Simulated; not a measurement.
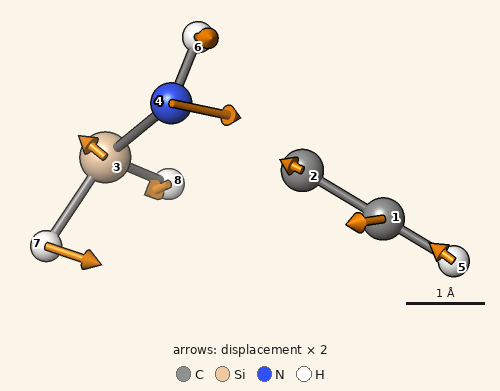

This is a relaxation of C2H4NSi (charge −1). The starting structure is drawn; orange arrows show the displacements, magnified 2 times. The two geometries are superimposed by the best rigid fit.

A ball-and-stick model, seen at a tilt.



Method: RKS PBE-D4/def2-SVPD.

Input
```yaml
crystal:
  periodic: [false, false, false]
  atoms:
    - {symbol: C, position_ang: [-0.041193, 1.810587, -1.263437]}
    - {symbol: C, position_ang: [0.316065, 0.981577, -0.442429]}
    - {symbol: Si, position_ang: [-0.252928, -1.647342, 0.620185]}
    - {symbol: N, position_ang: [1.027047, -0.366864, 0.702047]}
    - {symbol: H, position_ang: [-0.341443, 2.535681, -1.983481]}
    - {symbol: H, position_ang: [0.713207, 0.100034, 1.552877]}
    - {symbol: H, position_ang: [0.018680, -2.605070, -0.392429]}
    - {symbol: H, position_ang: [-1.583627, -1.188763, 0.432177]}
basis:
  gaussian: {orbitals: def2-SVPD}
total_charge: -1
hamiltonian: {xc: pbe, dispersion: d4}
relax: {f_tol: 0.03, max_steps: 250}
```

Launched with:
```bash
dft run in.yaml --threads 2 --pin off --events-out ev --progress --plain --max-ram 4352MiB
```

Which element moves most?

Answer. Nitrogen: up to 0.63 Å, against 0.42 Å for hydrogen.

Describe the change and its energy.

Answer. The energy falls by 293.8 kJ/mol in 19 accepted moves (21 points after the start). The largest force component goes from 3.2 to 0.019 eV/Å. The line search rejected the trial steps at points 3, 17 of the run, counted from 0. The forces were under the threshold at step 11 (counted from 0), but the run went on from there. The largest move after the best rigid fit is that of N4, 0.63 Å. Largest moves by element: N 0.63 Å, H 0.42 Å, C 0.33 Å, Si 0.25 Å. Among the contacts that change: C2–N4 1.906 → 1.320 Å, Si3–H7 1.420 → 1.556 Å, Si3–N4 1.812 → 1.911 Å, C2–Si3 2.892 → 2.929 Å. New bonds form: C2–N4 (1.91 → 1.32 Å). Among the angles between lasting bonds that change: C2–C1–H5 179.3° → 148.9°, N4–Si3–H8 116.1° → 96.4°, Si3–N4–H6 98.3° → 115.6°. The run took 15 s on 2 threads of AMD EPYC 9B45, on a shared host.
